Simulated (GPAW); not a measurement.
**Run report: B₂H₄Cl (charge −1), molecular dynamics (part 1 of 2)**

- system: B₂H₄Cl, charge −1
- method: OLYP/dzp, RKS, dispersion D4, scalar-relativistic datasets (GPAW 26.7.0)

The geometry comes from this level: GFN2-xTB.

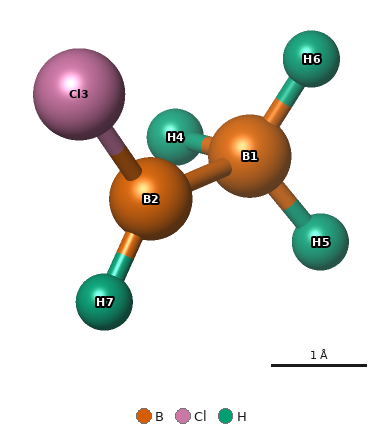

The input geometry (ball-and-stick view, seen at a tilt; atoms are numbered from 1 in the order of the input).

Input file (run.py)
```python
import numpy as np
from ase import Atoms, units
from ase.calculators.mixing import SumCalculator
from ase.md.velocitydistribution import MaxwellBoltzmannDistribution, Stationary, ZeroRotation
from ase.md.verlet import VelocityVerlet
from dftd4.ase import DFTD4
from gpaw import GPAW, setup_paths
from gpaw.atom.configurations import parameters
from gpaw.atom.generator import Generator

# Set up the molecule
atoms = Atoms(['B', 'B', 'Cl', 'H', 'H', 'H', 'H'],
    positions=[[ -0.652560,   0.420920,  -0.048340],
               [  0.833980,  -0.327180,   0.003960],
               [  1.421600,  -1.344170,   1.322400],
               [ -1.345000,  -0.438940,  -0.612090],
               [ -0.679840,   1.406970,  -0.776110],
               [ -1.193070,   0.683960,   1.014550],
               [  1.614890,  -0.401560,  -0.904370]])
atoms.center(vacuum=6.0)

# Generate the setups first
for symbol in ['B', 'Cl', 'H']:
    Generator(symbol, xcname='GGA_X_OPTX+GGA_C_LYP', scalarrel=True, nofiles=True, txt=None).run(**parameters[symbol])
setup_paths.insert(0, '.')

# Calculator
calc = GPAW(mode='lcao',
            maxiter=100,
            xc='GGA_X_OPTX+GGA_C_LYP',
            basis='dzp',
            charge=-1,
            h=0.2,
            symmetry='off',
            txt='mol.txt')
atoms.calc = SumCalculator([DFTD4(method='OLYP'), calc])

rng = np.random.default_rng(303)
MaxwellBoltzmannDistribution(atoms, temperature_K=500, rng=rng)
Stationary(atoms)
ZeroRotation(atoms)
dyn = VelocityVerlet(atoms, timestep=1.0 * units.fs, trajectory='md.traj', logfile='-')
dyn.run(50)
```

Launch command:
```bash
python run.py
```

Output
```
DeprecationWarning: Use thermalize_momenta
Time[ps]      Etot[eV]     Epot[eV]     Ekin[eV]    T[K]
0.0000         -27.5607     -28.1462       0.5855   647.1
0.0010         -27.5618     -28.1286       0.5667   626.4
0.0020         -27.5619     -28.0847       0.5228   577.8
0.0030         -27.5612     -28.0143       0.4531   500.8
0.0040         -27.5608     -27.9253       0.3645   402.9
0.0050         -27.5590     -27.8307       0.2717   300.3
0.0060         -27.5576     -27.7540       0.1964   217.0
0.0070         -27.5569     -27.7143       0.1574   174.0
0.0080         -27.5572     -27.7201       0.1629   180.1
0.0090         -27.5585     -27.7656       0.2071   228.9
0.0100         -27.5599     -27.8306       0.2707   299.1
0.0110         -27.5607     -27.8916       0.3309   365.7
0.0120         -27.5598     -27.9378       0.3780   417.8
0.0130         -27.5591     -27.9793       0.4201   464.3
0.0140         -27.5591     -28.0289       0.4699   519.3
0.0150         -27.5598     -28.0857       0.5259   581.2
0.0160         -27.5610     -28.1320       0.5710   631.1
0.0170         -27.5619     -28.1474       0.5855   647.1
0.0180         -27.5610     -28.1212       0.5602   619.1
0.0190         -27.5604     -28.0629       0.5024   555.3
0.0200         -27.5589     -27.9900       0.4311   476.5
0.0210         -27.5579     -27.9267       0.3689   407.7
0.0220         -27.5582     -27.8879       0.3296   364.3
0.0230         -27.5593     -27.8697       0.3105   343.1
0.0240         -27.5603     -27.8580       0.2976   328.9
0.0250         -27.5601     -27.8393       0.2792   308.5
0.0260         -27.5593     -27.8171       0.2579   285.0
0.0270         -27.5583     -27.8069       0.2486   274.8
0.0280         -27.5591     -27.8211       0.2620   289.5
0.0290         -27.5602     -27.8530       0.2928   323.6
0.0300         -27.5611     -27.8873       0.3262   360.5
0.0310         -27.5617     -27.9111       0.3494   386.1
0.0320         -27.5611     -27.9214       0.3603   398.2
0.0330         -27.5602     -27.9261       0.3659   404.4
0.0340         -27.5594     -27.9335       0.3741   413.4
0.0350         -27.5595     -27.9506       0.3911   432.2
0.0360         -27.5601     -27.9766       0.4165   460.3
0.0370         -27.5606     -27.9996       0.4390   485.2
0.0380         -27.5606     -28.0072       0.4465   493.5
0.0390         -27.5600     -27.9993       0.4392   485.4
0.0400         -27.5587     -27.9902       0.4315   476.8
0.0410         -27.5586     -27.9965       0.4379   484.0
0.0420         -27.5594     -28.0180       0.4586   506.9
0.0430         -27.5602     -28.0396       0.4794   529.8
0.0440         -27.5603     -28.0487       0.4885   539.9
0.0450         -27.5592     -28.0473       0.4881   539.4
0.0460         -27.5582     -28.0515       0.4933   545.1
0.0470         -27.5580     -28.0752       0.5171   571.5
0.0480         -27.5593     -28.1168       0.5575   616.1
0.0490         -27.5602     -28.1601       0.5999   663.1
0.0500         -27.5617     -28.1868       0.6250   690.8
```

Trajectory as extended XYZ (Å, eV, eV/Å), 51 frames, from step=0 to step=50
```
7
Properties=species:S:1:pos:R:3:forces:R:3 step=0 time_fs=0.0 energy=-28.14622 temperature=647.1
B     6.6924    7.7651    6.8560    0.1877   0.2458   0.1969
B     8.1790    7.0170    6.9083   -0.9859   0.5982  -0.4915
Cl    8.7666    6.0000    8.2268    0.4953  -0.8239   1.1668
H     6.0000    6.9052    6.2923   -0.1987  -0.4517  -0.2945
H     6.6652    8.7511    6.1283    0.0416   0.4377  -0.4567
H     6.1519    8.0281    7.9189   -0.2299   0.0263   0.6036
H     8.9599    6.9426    6.0000    0.6641  -0.0011  -0.7546
7
Properties=species:S:1:pos:R:3:forces:R:3 step=1 time_fs=1.0 energy=-28.12859 temperature=626.4
B     6.6945    7.7713    6.8476    0.2061  -0.0389   0.7957
B     8.1821    7.0089    6.9166   -0.8011   0.8259  -1.2002
Cl    8.7648    6.0027    8.2245    0.5696  -1.0133   1.4261
H     6.0054    6.8823    6.3320   -0.2140  -0.4258  -0.4599
H     6.6565    8.7736    6.1623   -0.0157   0.5271  -0.5990
H     6.1493    7.9754    7.9376   -0.0810   0.0878   0.4024
H     8.9736    6.9204    5.9873    0.3293   0.0507  -0.3760
7
Properties=species:S:1:pos:R:3:forces:R:3 step=2 time_fs=2.0 energy=-28.08469 temperature=577.8
B     6.6968    7.7775    6.8398    0.1084  -0.2927   1.2789
B     8.1845    7.0015    6.9239   -0.5995   1.0290  -1.9072
Cl    8.7631    6.0052    8.2227    0.6368  -1.1853   1.6683
H     6.0087    6.8554    6.3673   -0.1418  -0.3028  -0.5467
H     6.6476    8.8011    6.1907   -0.0830   0.4896  -0.6347
H     6.1459    7.9236    7.9601    0.0848   0.1661   0.1067
H     8.9905    6.8986    5.9710   -0.0146   0.1156   0.0295
7
Properties=species:S:1:pos:R:3:forces:R:3 step=3 time_fs=3.0 energy=-28.01432 temperature=500.8
B     6.6992    7.7835    6.8332   -0.0531  -0.4835   1.5889
B     8.1864    6.9950    6.9294   -0.4450   1.1950  -2.4877
Cl    8.7616    6.0073    8.2213    0.6894  -1.3274   1.8756
H     6.0107    6.8255    6.3974   -0.0229  -0.0869  -0.6026
H     6.6380    8.8333    6.2130   -0.1288   0.2832  -0.5364
H     6.1433    7.8733    7.9836    0.2561   0.2575  -0.1963
H     9.0072    6.8780    5.9550   -0.2970   0.1691   0.3591
7
Properties=species:S:1:pos:R:3:forces:R:3 step=4 time_fs=4.0 energy=-27.92529 temperature=402.9
B     6.7015    7.7890    6.8280   -0.2389  -0.6112   1.7617
B     8.1879    6.9896    6.9328   -0.3551   1.3238  -2.8965
Cl    8.7603    6.0091    8.2204    0.7219  -1.4292   2.0339
H     6.0125    6.7948    6.4217    0.1325   0.1865  -0.6121
H     6.6271    8.8681    6.2301   -0.1504  -0.0670  -0.3874
H     6.1432    7.8255    8.0052    0.3883   0.3823  -0.4644
H     9.0211    6.8590    5.9424   -0.4907   0.2167   0.5582
7
Properties=species:S:1:pos:R:3:forces:R:3 step=5 time_fs=5.0 energy=-27.83067 temperature=300.3
B     6.7036    7.7939    6.8244   -0.4060  -0.6935   1.8410
B     8.1891    6.9854    6.9335   -0.3222   1.4159  -3.1340
Cl    8.7592    6.0104    8.2201    0.7311  -1.4848   2.1333
H     6.0155    6.7659    6.4402    0.2777   0.4651  -0.6119
H     6.6148    8.9024    6.2435   -0.1612  -0.4439  -0.2079
H     6.1467    7.7813    8.0224    0.4747   0.5062  -0.6655
H     9.0302    6.8421    5.9351   -0.5820   0.2444   0.6493
7
Properties=species:S:1:pos:R:3:forces:R:3 step=6 time_fs=6.0 energy=-27.75397 temperature=217.0
B     6.7053    7.7983    6.8224   -0.4981  -0.7437   1.8497
B     8.1899    6.9825    6.9315   -0.3233   1.4619  -3.2077
Cl    8.7583    6.0114    8.2204    0.7152  -1.4923   2.1672
H     6.0212    6.7415    6.4528    0.3797   0.6657  -0.6110
H     6.6010    8.9324    6.2550   -0.1519  -0.7571  -0.0637
H     6.1548    7.7420    8.0333    0.4968   0.6141  -0.7735
H     9.0339    6.8275    5.9341   -0.6082   0.2680   0.6506
7
Properties=species:S:1:pos:R:3:forces:R:3 step=7 time_fs=7.0 energy=-27.71426 temperature=174.0
B     6.7066    7.8020    6.8221   -0.5087  -0.7752   1.8047
B     8.1905    6.9808    6.9265   -0.3556   1.4604  -3.1179
Cl    8.7576    6.0120    8.2212    0.6745  -1.4532   2.1337
H     6.0305    6.7234    6.4595    0.4256   0.7896  -0.6256
H     6.5857    8.9551    6.2658   -0.1275  -0.9813   0.0310
H     6.1677    7.7086    8.0367    0.4586   0.7169  -0.7617
H     9.0316    6.8154    5.9393   -0.5638   0.2790   0.5660
7
Properties=species:S:1:pos:R:3:forces:R:3 step=8 time_fs=8.0 energy=-27.72010 temperature=180.1
B     6.7075    7.8050    6.8234   -0.4457  -0.7976   1.7086
B     8.1908    6.9805    6.9188   -0.4339   1.4226  -2.8549
Cl    8.7571    6.0121    8.2227    0.6105  -1.3692   2.0325
H     6.0439    6.7129    6.4603    0.4204   0.8367  -0.6475
H     6.5691    8.9685    6.2769   -0.1029  -1.1009   0.0599
H     6.1850    7.6820    8.0328    0.3840   0.7815  -0.6688
H     9.0240    6.8061    5.9499   -0.4380   0.2703   0.3835
7
Properties=species:S:1:pos:R:3:forces:R:3 step=9 time_fs=9.0 energy=-27.76560 temperature=228.9
B     6.7079    7.8072    6.8262   -0.3122  -0.8163   1.5461
B     8.1907    6.9814    6.9086   -0.5650   1.3589  -2.4084
Cl    8.7567    6.0119    8.2246    0.5293  -1.2481   1.8719
H     6.0614    6.7104    6.4548    0.3874   0.8029  -0.6559
H     6.5516    8.9713    6.2886   -0.0795  -1.0880   0.0504
H     6.2059    7.6629    8.0225    0.2600   0.7978  -0.4762
H     9.0122    6.7993    5.9642   -0.2040   0.2350   0.0697
7
Properties=species:S:1:pos:R:3:forces:R:3 step=10 time_fs=10.0 energy=-27.83060 temperature=299.1
B     6.7081    7.8088    6.8304   -0.1057  -0.8271   1.3041
B     8.1901    6.9835    6.8962   -0.7506   1.2781  -1.8119
Cl    8.7565    6.0114    8.2271    0.4380  -1.0996   1.6625
H     6.0825    6.7155    6.4431    0.2953   0.6845  -0.6581
H     6.5334    8.9637    6.3008   -0.0628  -0.9390  -0.0245
H     6.2293    7.6514    8.0077    0.0960   0.7752  -0.1638
H     8.9985    6.7948    5.9792    0.0879   0.1575  -0.3117
7
Properties=species:S:1:pos:R:3:forces:R:3 step=11 time_fs=11.0 energy=-27.89157 temperature=365.7
B     6.7082    7.8096    6.8357    0.1676  -0.8232   0.9932
B     8.1888    6.9868    6.8822   -0.9470   1.1855  -1.1352
Cl    8.7564    6.0105    8.2301    0.3428  -0.9330   1.4162
H     6.1065    6.7273    6.4251    0.1790   0.4987  -0.6680
H     6.5145    8.9471    6.3127   -0.0674  -0.6737  -0.1366
H     6.2537    7.6474    7.9913   -0.1260   0.6994   0.2642
H     8.9856    6.7917    5.9912    0.4299   0.0734  -0.7279
7
Properties=species:S:1:pos:R:3:forces:R:3 step=12 time_fs=12.0 energy=-27.93776 temperature=417.8
B     6.7084    7.8097    6.8420    0.4532  -0.8193   0.6552
B     8.1867    6.9911    6.8671   -1.0524   1.0750  -0.5124
Cl    8.7564    6.0094    8.2334    0.2489  -0.7576   1.1439
H     6.1321    6.7438    6.4007    0.0663   0.2751  -0.6594
H     6.4950    8.9241    6.3234   -0.0737  -0.3267  -0.2835
H     6.2768    7.6501    7.9774   -0.3353   0.5870   0.6954
H     8.9768    6.7894    5.9962    0.6891  -0.0116  -1.0464
7
Properties=species:S:1:pos:R:3:forces:R:3 step=13 time_fs=13.0 energy=-27.97929 temperature=464.3
B     6.7090    7.8090    6.8488    0.6838  -0.8225   0.3632
B     8.1836    6.9964    6.8516   -0.9735   0.9296  -0.0883
Cl    8.7565    6.0081    8.2371    0.1602  -0.5809   0.8583
H     6.1584    6.7629    6.3700   -0.0520   0.0751  -0.6079
H     6.4748    8.8979    6.3313   -0.0849   0.0230  -0.4340
H     6.2968    7.6584    7.9702   -0.5101   0.4466   1.0473
H     8.9746    6.7870    5.9911    0.7604  -0.0591  -1.1484
7
Properties=species:S:1:pos:R:3:forces:R:3 step=14 time_fs=14.0 energy=-28.02894 temperature=519.3
B     6.7103    7.8076    6.8559    0.7967  -0.8048   0.2092
B     8.1796    7.0026    6.8361   -0.6644   0.7157   0.0774
Cl    8.7566    6.0067    8.2409    0.0808  -0.4095   0.5733
H     6.1842    6.7827    6.3334   -0.1174  -0.1054  -0.5361
H     6.4537    8.8720    6.3351   -0.1043   0.3537  -0.5633
H     6.3118    7.6709    7.9730   -0.6153   0.3244   1.2025
H     8.9797    6.7840    5.9751    0.5978  -0.0483  -0.9894
7
Properties=species:S:1:pos:R:3:forces:R:3 step=15 time_fs=15.0 energy=-28.08569 temperature=581.2
B     6.7122    7.8055    6.8633    0.7352  -0.7191   0.2330
B     8.1751    7.0093    6.8206   -0.1459   0.4401   0.0761
Cl    8.7567    6.0051    8.2450    0.0113  -0.2486   0.2984
H     6.2089    6.8016    6.2918   -0.1752  -0.2384  -0.4155
H     6.4317    8.8494    6.3335   -0.0799   0.5853  -0.6270
H     6.3210    7.6866    7.9874   -0.6116   0.2140   1.0670
H     8.9905    6.7806    5.9497    0.2682   0.0146  -0.6432
7
Properties=species:S:1:pos:R:3:forces:R:3 step=16 time_fs=16.0 energy=-28.13203 temperature=631.1
B     6.7148    7.8028    6.8708    0.4902  -0.5265   0.3537
B     8.1704    7.0165    6.8051    0.4166   0.1300  -0.0070
Cl    8.7568    6.0035    8.2491   -0.0454  -0.1025   0.0393
H     6.2319    6.8181    6.2461   -0.1703  -0.3090  -0.2352
H     6.4089    8.8325    6.3258   -0.0439   0.6242  -0.5889
H     6.3243    7.7043    8.0119   -0.5304   0.1248   0.6768
H     9.0038    6.7772    5.9180   -0.1284   0.0990  -0.2397
7
Properties=species:S:1:pos:R:3:forces:R:3 step=17 time_fs=17.0 energy=-28.14737 temperature=647.1
B     6.7179    7.7995    6.8787    0.1092  -0.2193   0.4598
B     8.1661    7.0238    6.7897    0.9264  -0.1619  -0.0781
Cl    8.7570    6.0018    8.2532   -0.0890   0.0275  -0.2007
H     6.2533    6.8317    6.1982   -0.1524  -0.3095  -0.0232
H     6.3857    8.8215    6.3126    0.0652   0.4891  -0.4493
H     6.3225    7.7232    8.0429   -0.4013   0.0393   0.1744
H     9.0160    6.7749    5.8841   -0.4845   0.1769   0.1218
7
Properties=species:S:1:pos:R:3:forces:R:3 step=18 time_fs=18.0 energy=-28.12123 temperature=619.1
B     6.7210    7.7961    6.8869   -0.3098   0.1426   0.4674
B     8.1627    7.0309    6.7742    1.3022  -0.4231  -0.1147
Cl    8.7571    6.0001    8.2573   -0.1195   0.1416  -0.4168
H     6.2732    6.8424    6.1501   -0.1057  -0.2655   0.2193
H     6.3631    8.8152    6.2950    0.1787   0.2501  -0.2606
H     6.3169    7.7425    8.0756   -0.2642  -0.0559  -0.3267
H     9.0235    6.7742    5.8514   -0.7361   0.2447   0.4140
7
Properties=species:S:1:pos:R:3:forces:R:3 step=19 time_fs=19.0 energy=-28.06286 temperature=555.3
B     6.7239    7.7928    6.8956   -0.7065   0.4841   0.3523
B     8.1604    7.0376    6.7586    1.5211  -0.6252  -0.0467
Cl    8.7571    5.9985    8.2612   -0.1371   0.2344  -0.5987
H     6.2921    6.8505    6.1041   -0.0292  -0.1803   0.4737
H     6.3422    8.8113    6.2750    0.3379  -0.0247  -0.0186
H     6.3087    7.7612    8.1052   -0.1500  -0.1421  -0.7429
H     9.0239    6.7759    5.8226   -0.8570   0.2825   0.5718
7
Properties=species:S:1:pos:R:3:forces:R:3 step=20 time_fs=20.0 energy=-27.99005 temperature=476.5
B     6.7261    7.7900    6.9046   -1.0140   0.7592   0.1477
B     8.1594    7.0438    6.7429    1.5652  -0.7477   0.0746
Cl    8.7571    5.9969    8.2650   -0.1426   0.3025  -0.7465
H     6.3108    6.8569    6.0626    0.0413  -0.0930   0.7255
H     6.3246    8.8072    6.2547    0.4580  -0.2612   0.2110
H     6.2992    7.7786    8.1276   -0.0477  -0.2223  -1.0499
H     9.0162    6.7802    5.7992   -0.8737   0.2780   0.6341
7
Properties=species:S:1:pos:R:3:forces:R:3 step=21 time_fs=21.0 energy=-27.92674 temperature=407.7
B     6.7275    7.7878    6.9138   -1.1504   0.9531  -0.0968
B     8.1599    7.0494    6.7274    1.4274  -0.8075   0.3066
Cl    8.7571    5.9955    8.2686   -0.1376   0.3495  -0.8720
H     6.3298    6.8623    6.0280    0.0919  -0.0529   0.9144
H     6.3113    8.8006    6.2365    0.5277  -0.4059   0.3622
H     6.2891    7.7938    8.1400    0.0082  -0.2888  -1.1880
H     9.0001    6.7873    5.7820   -0.7773   0.2355   0.5928
7
Properties=species:S:1:pos:R:3:forces:R:3 step=22 time_fs=22.0 energy=-27.88785 temperature=364.3
B     6.7278    7.7865    6.9228   -1.1197   1.0556  -0.3727
B     8.1616    7.0542    6.7120    1.1049  -0.7708   0.6305
Cl    8.7571    5.9941    8.2720   -0.1251   0.3838  -0.9804
H     6.3497    6.8673    6.0023    0.1107  -0.0593   1.0268
H     6.3031    8.7900    6.2218    0.5606  -0.4497   0.4615
H     6.2792    7.8063    8.1410    0.0141  -0.3437  -1.1631
H     8.9765    6.7966    5.7704   -0.5545   0.1809   0.4206
7
Properties=species:S:1:pos:R:3:forces:R:3 step=23 time_fs=23.0 energy=-27.86973 temperature=343.1
B     6.7271    7.7861    6.9315   -0.9230   1.0587  -0.6820
B     8.1643    7.0583    6.6973    0.6003  -0.6401   1.0628
Cl    8.7570    5.9928    8.2750   -0.1070   0.4096  -1.0763
H     6.3707    6.8717    5.9863    0.1097  -0.0961   1.0858
H     6.3002    8.7752    6.2114    0.5450  -0.3895   0.4848
H     6.2694    7.8155    8.1309   -0.0241  -0.3862  -0.9870
H     8.9476    6.8076    5.7629   -0.2136   0.0613   0.1227
7
Properties=species:S:1:pos:R:3:forces:R:3 step=24 time_fs=24.0 energy=-27.85795 temperature=328.9
B     6.7256    7.7866    6.9396   -0.5785   0.9699  -1.0367
B     8.1676    7.0618    6.6835   -0.0113  -0.4554   1.6036
Cl    8.7569    5.9916    8.2778   -0.0855   0.4281  -1.1638
H     6.3927    6.8752    5.9807    0.1185  -0.1558   1.0903
H     6.3026    8.7566    6.2058    0.4780  -0.2550   0.4237
H     6.2593    7.8210    8.1114   -0.1220  -0.4152  -0.6523
H     8.9167    6.8192    5.7565    0.1794  -0.0924  -0.2883
```

Time and hardware: the GPAW run behind this (7 atoms in its input) took 4.9 min of wall time on one thread of Arm Neoverse V2. The host was shared with other jobs.
